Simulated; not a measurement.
C3H7GeO (SMILES [CH2][CH][CH2][GeH][OH]) (doublet)

```xyz
12

C    -0.7025    0.4144    1.4862
C    -0.2794   -0.9731    1.1667
C     0.9639   -1.4524    1.3078
Ge   -0.3703    1.5062   -0.1406
O     1.4012    1.7690   -0.0405
H    -1.7609    0.4881    1.7710
H    -0.0849    0.8788    2.2694
H    -1.0491   -1.6268    0.7379
H     1.7724   -0.8292    1.7020
H     1.2108   -2.4781    1.0235
H    -0.6661    0.6593   -1.4277
H     1.7997    1.9638   -0.8955
```

Geometry: PBE0-D3(BJ)/def2-SVP.

All numbers below come from an electronic-structure code, isolated molecule in a Gaussian basis; Kohn-Sham density functional theory, functional PBE0.

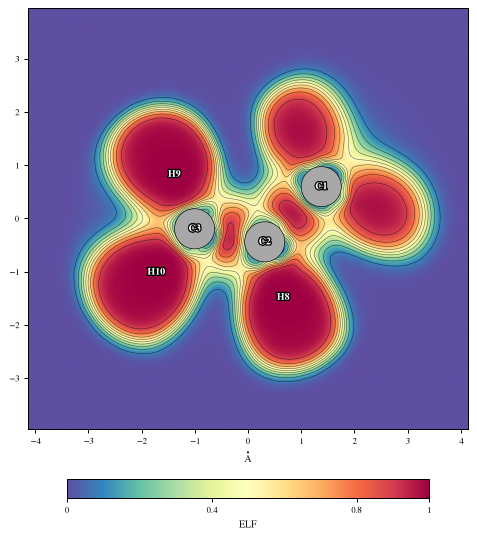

Figure 1. ELF on the plane of atoms C2, C3 and H9. Grey discs cover the atomic cores.

### Read the bonding off the picture.

Atoms in the plane: C and H. C–C (1.34 Å): the ELF peaks at about 0.95 between the atoms; a short, multiple covalent bond. C–C (1.49 Å): the ELF peaks at about 0.95 between the atoms (a covalent bond). C–H (1.09 Å): the ELF climbs to about 1 towards the hydrogen, as it does in any bond to H; an ordinary covalent bond to hydrogen.

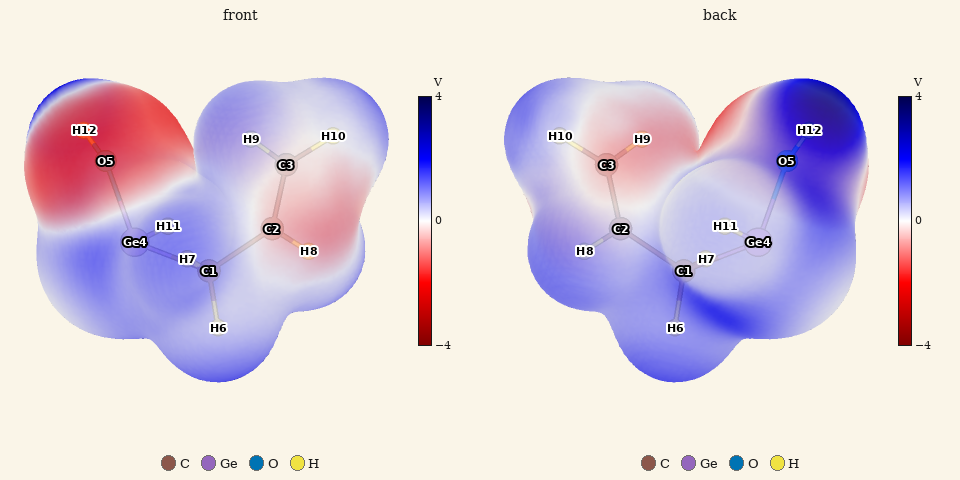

Figure 2. The molecular electrostatic potential painted on the density surface at 0.004 e/bohr³, seen from the front and from behind; the colour scale runs from red (negative) to blue (positive).

### Describe the electrostatic potential map.

The most negative region (about −1.7 V) lies over O5, the most positive (about +3.0 V) over H12. O5 is a likely acceptor of a hydrogen bond.

### What dipole moment does the calculation give?

Its dipole moment is 1.06 D.

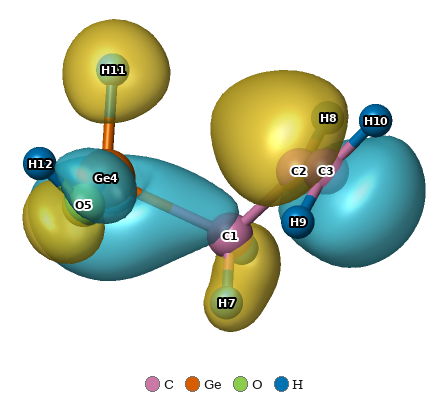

Figure 3. The HOMO−1 (α) at ±0.1 Å⁻³ᐟ² (yellow and cyan are the two phases), seen from one side.

### Describe this orbital and give its energy.

Its weight (Hirshfeld) is mainly on C3 (about 30 %), C2 (about 25 %), Ge4 (about 15 %), C1 (about 5 %) and O5 (about 5 %). Its energy is −7.49 eV.

Run time: the run behind this (12 atoms in its input) took 9.3 s (wall time) on 2 threads of Intel Xeon Platinum 8488C (Sapphire Rapids). Launch command: `dft run input.yaml --threads 2 --pin off --max-ram 4350MiB --events-out events.jsonl --progress --plain --runs-dir runs`. The host was shared, and the program was a development build.
